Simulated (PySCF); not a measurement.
Run report: CH5FSi, property calculation

CH5FSi, SMILES [H][Si]([H])(C)F, computed with HF/cc-pVDZ, RHF (PySCF 2.14.0).

The geometry comes from this level: GFN2-xTB.

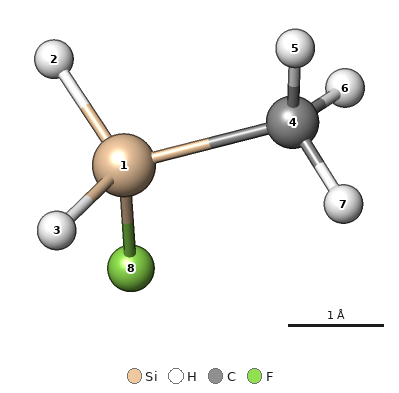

**Figure 1.** The input geometry (ball-and-stick view, seen at a tilt; atoms are numbered from 1 in the order of the input). Bond lengths as drawn: C–H 1.09 Å, C–Si 1.89 Å, F–Si 1.61 Å and H–Si 1.46 Å.

The input (job.py)
```python
# SiH2MeF
import numpy
from pyscf import gto, scf, lo

mol = gto.M(
    atom='''
Si     0.469780    -0.679870     0.338040
H      0.408100    -0.786060     1.788700
H      1.813870    -0.807760    -0.205760
C     -0.451290     0.830660    -0.326560
H     -0.021280     1.755050     0.045670
H     -1.498220     0.812740    -0.033830
H     -0.416480     0.866460    -1.413090
F     -0.304480    -1.991210    -0.193180
''',
    spin=0,
    charge=0,
    verbose=3,
    max_memory=40,
    basis='cc-pvdz',
)

mf = scf.RHF(mol)
mf.direct_scf_tol = 1e-08
mf.max_cycle = 60
mf.conv_tol = 1e-08
mf.kernel()

etot = mf.e_tot
print(f'total energy: {etot:.8f} hartree')
mf.analyze()
quad = mf.quad_moment()
occ = mf.mo_coeff[:, mf.mo_occ > 0]
iaos = lo.vec_lowdin(lo.iao.iao(mol, occ), mf.get_ovlp())
c = iaos.T @ mf.get_ovlp() @ occ
pop_iao, q_iao = scf.hf.mulliken_pop(lo.iao.reference_mol(mol), (c * mf.mo_occ[mf.mo_occ > 0]) @ c.T, numpy.eye(c.shape[0]), verbose=0)
print('IAO charges', numpy.round(q_iao, 4))
```

Launch command:
```bash
OMP_NUM_THREADS=1 python job.py
```

The program's output
```
converged SCF energy = -429.21366482542
total energy: -429.21366483 hartree
**** MO energy ****
MO #1   energy= -68.8214299179197  occ= 2
MO #2   energy= -26.2664221200419  occ= 2
MO #3   energy= -11.2240397332121  occ= 2
MO #4   energy= -6.16666824860932  occ= 2
MO #5   energy= -4.27444261111987  occ= 2
MO #6   energy= -4.27222517194357  occ= 2
MO #7   energy= -4.27189038962821  occ= 2
MO #8   energy= -1.56668969759197  occ= 2
MO #9   energy= -0.95952227188996  occ= 2
MO #10  energy= -0.74942373433755  occ= 2
MO #11  energy= -0.648422830478902 occ= 2
MO #12  energy= -0.646687551926112 occ= 2
MO #13  energy= -0.611883867169505 occ= 2
MO #14  energy= -0.567469886303718 occ= 2
MO #15  energy= -0.559447986407288 occ= 2
MO #16  energy= -0.48099668911736  occ= 2
MO #17  energy= -0.460202400512615 occ= 2
MO #18  energy= 0.152910841110605  occ= 0
MO #19  energy= 0.174783431798202  occ= 0
MO #20  energy= 0.226775845907969  occ= 0
MO #21  energy= 0.241408539363275  occ= 0
MO #22  energy= 0.250784732677329  occ= 0
MO #23  energy= 0.253535717692596  occ= 0
MO #24  energy= 0.26838293798406   occ= 0
MO #25  energy= 0.410017512382654  occ= 0
MO #26  energy= 0.460538645357969  occ= 0
MO #27  energy= 0.490061548599372  occ= 0
MO #28  energy= 0.53366207836636   occ= 0
MO #29  energy= 0.544772014773303  occ= 0
MO #30  energy= 0.5630539837852    occ= 0
MO #31  energy= 0.61383427590638   occ= 0
MO #32  energy= 0.624137721262305  occ= 0
MO #33  energy= 0.73532303116811   occ= 0
MO #34  energy= 0.743923296347585  occ= 0
MO #35  energy= 0.756637387291284  occ= 0
MO #36  energy= 0.871233603429452  occ= 0
MO #37  energy= 0.874994116956776  occ= 0
MO #38  energy= 0.936984754148639  occ= 0
MO #39  energy= 1.01397949119452   occ= 0
MO #40  energy= 1.09791632735938   occ= 0
MO #41  energy= 1.111063327039     occ= 0
MO #42  energy= 1.27213220929667   occ= 0
MO #43  energy= 1.30563133288188   occ= 0
MO #44  energy= 1.34032854862367   occ= 0
MO #45  energy= 1.53560023198914   occ= 0
MO #46  energy= 1.59482360362212   occ= 0
MO #47  energy= 1.61321128838949   occ= 0
MO #48  energy= 1.68137682806663   occ= 0
MO #49  energy= 1.70934466557596   occ= 0
MO #50  energy= 1.72677161006603   occ= 0
MO #51  energy= 1.75505166398837   occ= 0
MO #52  energy= 1.83551030720851   occ= 0
MO #53  energy= 1.87513357590604   occ= 0
MO #54  energy= 1.92046527007995   occ= 0
MO #55  energy= 1.92256619212903   occ= 0
MO #56  energy= 2.03112998042902   occ= 0
MO #57  energy= 2.06154586617482   occ= 0
MO #58  energy= 2.1899181080497    occ= 0
MO #59  energy= 2.25275194445686   occ= 0
MO #60  energy= 2.29255357560559   occ= 0
MO #61  energy= 2.4185693569067    occ= 0
MO #62  energy= 2.43600564803632   occ= 0
MO #63  energy= 2.60715187387252   occ= 0
MO #64  energy= 2.76373899973425   occ= 0
MO #65  energy= 2.80264038971582   occ= 0
MO #66  energy= 2.82544679274224   occ= 0
MO #67  energy= 4.01302781172596   occ= 0
MO #68  energy= 4.01641817410048   occ= 0
MO #69  energy= 4.08709577138066   occ= 0
MO #70  energy= 4.08760104457581   occ= 0
MO #71  energy= 4.30021479590455   occ= 0
 ** Mulliken atomic charges  **
charge of    0Si =      1.08977
charge of    1H =     -0.15823
charge of    2H =     -0.15800
charge of    3C =     -0.53323
charge of    4H =      0.10190
charge of    5H =      0.10570
charge of    6H =      0.10464
charge of    7F =     -0.55255
Dipole moment(X, Y, Z, Debye):  0.56965,  2.04949,  0.37554
Traceless quadrupole moment (Debye*A):

IAO charges [ 1.2562 -0.1917 -0.1915 -0.71    0.1405  0.145   0.1438 -0.5924]
```

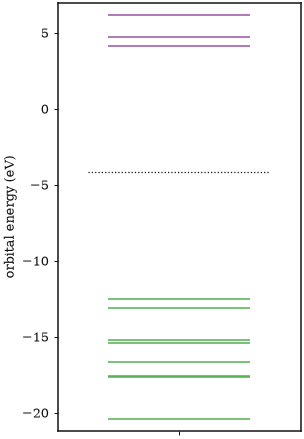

**Figure 2.** Orbital energies near the frontier; the dotted line parts filled from empty levels, and levels within 0.02 eV of each other stand side by side. Highest filled −12.52 eV, lowest empty 4.16 eV, 16.68 eV apart.

Summary

| quantity | value |
| --- | --- |
| outcome | converged |
| total energy | −429.213665 hartree |
| basis functions | 71 |
| HOMO | −12.52 eV |
| LUMO | 4.16 eV |
| dipole moment | 2.16 D |
| hardware | 1 thread of Arm Neoverse V1, 24 GiB of memory available, shared host |
| wall time | 6 s |
| peak memory | 0.12 GiB |
